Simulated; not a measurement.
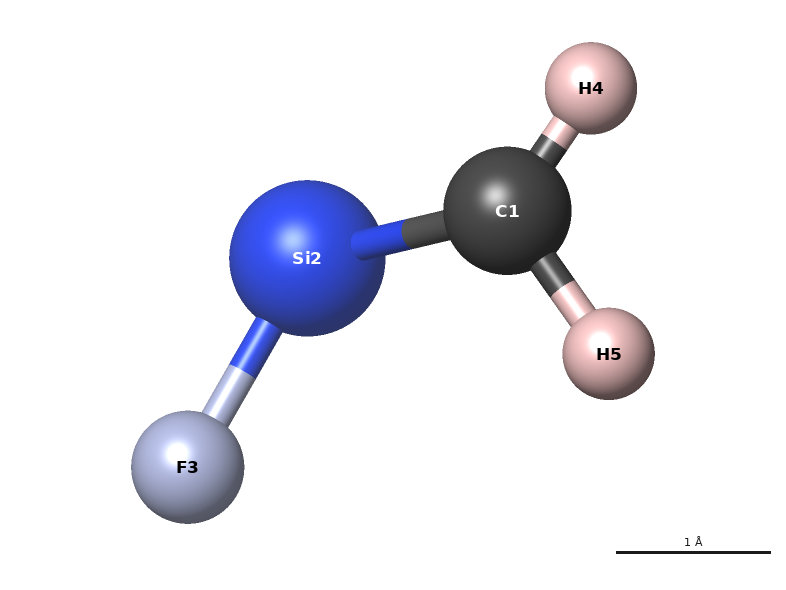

(Drawn from a calculation with the program.)

Numbered structure. The species is neutral and a spin doublet. Geometry: atoms displaced at random (about 0.07 Å) from a stationary point of GFN2-xTB.

Which atoms are bonded, and how long are the bonds?

| bond | length (Å) | order |
| --- | --- | --- |
| C1–Si2 | 1.838 | double |
| C1–H4 | 0.966 | single |
| C1–H5 | 1.159 | single |
| Si2–F3 | 1.575 | single |

The CCSD(T)/def2-TZVPP run behind this (5 atoms in its input) took 89 s (wall time) on 4 threads (processor not recorded). The program was a development build.
